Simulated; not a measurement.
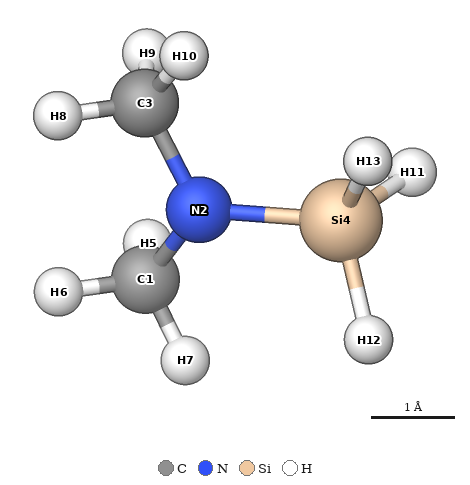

**Figure 1.** The structure as given in the input (ball-and-stick view, seen at a tilt; atoms are numbered from 1 in the order of the input). Bond lengths as drawn: C–H 1.09 to 1.10 Å, C–N 1.46 Å, H–Si 1.48 to 1.50 Å and N–Si 1.74 Å.

# Frequency calculation of C2H9NSi

- system: C2H9NSi, SMILES CN(C)[SiH3]
- method: MP2/6-31G*, RHF

The geometry was optimised with MP2/6-31G*. Figures and captions count atoms from 1; the log counts them from 0 in places.

**Input**
```yaml
crystal:
  periodic: [false, false, false]
  atoms:
    - {symbol: C, position_ang: [-0.860966, 1.059374, -0.557939]}
    - {symbol: "N", position_ang: [-0.094129, 0.113148, 0.240947]}
    - {symbol: C, position_ang: [1.256636, 0.583168, 0.516837]}
    - {symbol: Si, position_ang: [-0.401546, -1.590923, 0.091627]}
    - {symbol: H, position_ang: [-0.427428, 1.225955, -1.556542]}
    - {symbol: H, position_ang: [-0.901832, 2.027978, -0.044833]}
    - {symbol: H, position_ang: [-1.886299, 0.701256, -0.682919]}
    - {symbol: H, position_ang: [1.213114, 1.552373, 1.028588]}
    - {symbol: H, position_ang: [1.859507, 0.711664, -0.395823]}
    - {symbol: H, position_ang: [1.772737, -0.121587, 1.174208]}
    - {symbol: H, position_ang: [0.092829, -2.233832, -1.167179]}
    - {symbol: H, position_ang: [-1.872195, -1.790743, 0.140267]}
    - {symbol: H, position_ang: [0.269672, -2.272431, 1.227461]}
basis:
  gaussian:
    orbitals: "6-31G*"
phonons:
  temperatures: {t_min: 298.15, t_max: 298.15, t_step: 1}
correlation:
  method: mp2
```

Hardware: 1 thread of Arm Neoverse V2, 24 GiB of memory available, shared host.

Run as:
```bash
dft run run.yaml --threads 1 --pin off --max-ram 3480MiB --events-out events.jsonl --progress --plain --runs-dir runs
```

**The program's output**
```
Functional definition: HF
  name "HF"
  exchange = exact_x
  correlation = 0
these checks for a lower state are left out or cut short: cluster_reference
973 factors; integrals over basis functions are off by at most 7.6e-4 eV
mean field evaluation 1: about -11544.4258 eV, gradient 2.8e1 eV
mean field evaluation 2: about -11544.5120 eV, gradient 2.8e1 eV
mean field evaluation 4: about -11546.6681 eV, gradient 4.2e0 eV
mean field evaluation 8: about -11546.7123 eV, gradient 1.4e-1 eV
mean field -11546.71237389 eV, -424.3338530978 hartree, gradient 3.6e-6 eV, S^2 0.000000; 0 other end points of the search recorded, 0 dependent functions left out
8 core orbitals not correlated: weight in the atoms' cores, before any rotation towards them, 1.000 or more for the frozen orbitals, at most 0.000 for the correlated occupied ones
reference -11546.71237389 eV, -424.3338530978 hartree; 13, 13 occupied and 61, 61 virtual orbitals, 973 factors
second order -13.78980285 eV of doubles, -0.00000000 eV of singles
the calculation of the forces begins
these checks for a lower state are left out or cut short: starts, cluster_reference, orbital_swaps, neighbouring_geometries, increment
973 factors; integrals over basis functions are off by at most 7.6e-4 eV
mean field evaluation 16: about -11546.7119 eV, gradient 1.5e-1 eV
mean field -11546.71200307 eV, -424.3338394702 hartree, gradient 1.9e-6 eV, S^2 0.000000; 0 other end points of the search recorded, 0 dependent functions left out
[... from here on the field's lines of each further geometry are left out, up to the last ...]
8 core orbitals not correlated: weight in the atoms' cores, before any rotation towards them, 1.000 or more for the frozen orbitals, at most 0.000 for the correlated occupied ones
reference -11546.71191624 eV, -424.3338362794 hartree; 13, 13 occupied and 61, 61 virtual orbitals, 973 factors
second order -13.79022297 eV of doubles, -0.00000000 eV of singles
the calculation of the forces begins
these checks for a lower state are left out or cut short: starts, cluster_reference, orbital_swaps, neighbouring_geometries, increment
973 factors; integrals over basis functions are off by at most 7.6e-4 eV
mean field -11546.71275276 eV, -424.3338670208 hartree, gradient 2.2e-6 eV, S^2 0.000000; 0 other end points of the search recorded, 0 dependent functions left out
8 core orbitals not correlated: weight in the atoms' cores, before any rotation towards them, 1.000 or more for the frozen orbitals, at most 0.000 for the correlated occupied ones
reference -11546.71275276 eV, -424.3338670208 hartree; 13, 13 occupied and 61, 61 virtual orbitals, 973 factors
second order -13.78938428 eV of doubles, -0.00000000 eV of singles
the calculation of the forces begins
Total energy: -11560.50217674 eV, -424.8406190055 hartree
Atom 0 at    -0.860966     1.059374    -0.557939 Å, force     0.000310     0.000176     0.000187 eV/Å
Atom 1 at    -0.094129     0.113148     0.240947 Å, force     0.000045    -0.000172    -0.000143 eV/Å
Atom 2 at     1.256636     0.583168     0.516837 Å, force    -0.000242     0.000320    -0.000109 eV/Å
Atom 3 at    -0.401546    -1.590923     0.091627 Å, force     0.000117     0.000204    -0.000246 eV/Å
Atom 4 at    -0.427428     1.225955    -1.556542 Å, force     0.000082     0.000113    -0.000479 eV/Å
Atom 5 at    -0.901832     2.027978    -0.044833 Å, force    -0.000012    -0.000210     0.000275 eV/Å
Atom 6 at    -1.886299     0.701256    -0.682919 Å, force     0.000070     0.000004    -0.000089 eV/Å
Atom 7 at     1.213114     1.552373     1.028588 Å, force    -0.000277    -0.000158     0.000151 eV/Å
Atom 8 at     1.859507     0.711664    -0.395823 Å, force     0.000370     0.000043    -0.000326 eV/Å
Atom 9 at     1.772737    -0.121587     1.174208 Å, force     0.000048     0.000023    -0.000099 eV/Å
Atom 10 at     0.092829    -2.233832    -1.167179 Å, force    -0.000078     0.000505     0.000400 eV/Å
Atom 11 at    -1.872195    -1.790743     0.140267 Å, force    -0.000564    -0.000365     0.000074 eV/Å
Atom 12 at     0.269672    -2.272431     1.227461 Å, force     0.000131    -0.000481     0.000403 eV/Å
Dipole moment:     0.078807     0.174015    -0.078164 e Å
Vibrations: 143.97 145.51 234.52 265.04 279.33 377.03 679.87 715.37 738.96 957.70 1019.19 1021.33 1049.46 1120.43 1157.90 1207.05 1250.02 1348.30 1498.30 1526.99 1541.95 1552.45 1572.23 1587.14 2243.67 2311.82 2322.27 3044.53 3046.83 3120.11 3126.82 3186.26 3187.21 cm⁻¹, zero-point energy 3.011550 eV
Checks for a lower state left out: cluster_reference
```

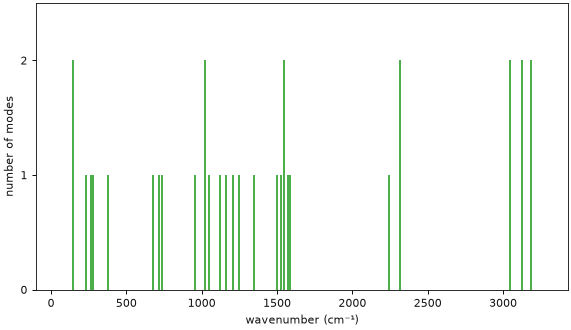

**Figure 2.** Harmonic vibrational wavenumbers from the force constants; neighbouring modes closer than 14 cm⁻¹ are counted in one stick. 33 modes from 144 to 3187 cm⁻¹, none imaginary.

**Key numbers**

- outcome: converged
- total energy: −424.840619 hartree
- SCF energy: −424.333853 hartree
- MP2 energy: −424.840619 hartree
- correlation energy: −0.506766 hartree
- basis functions: 82
- largest force: 0.001 eV/Å
- SCF solution under orbital rotations: stable
- zero-point energy: 0.110672 hartree
- wavenumbers, lowest and highest: 144 and 3187 cm⁻¹
- wall time: 3.4 min
- peak memory: 0.18 GiB
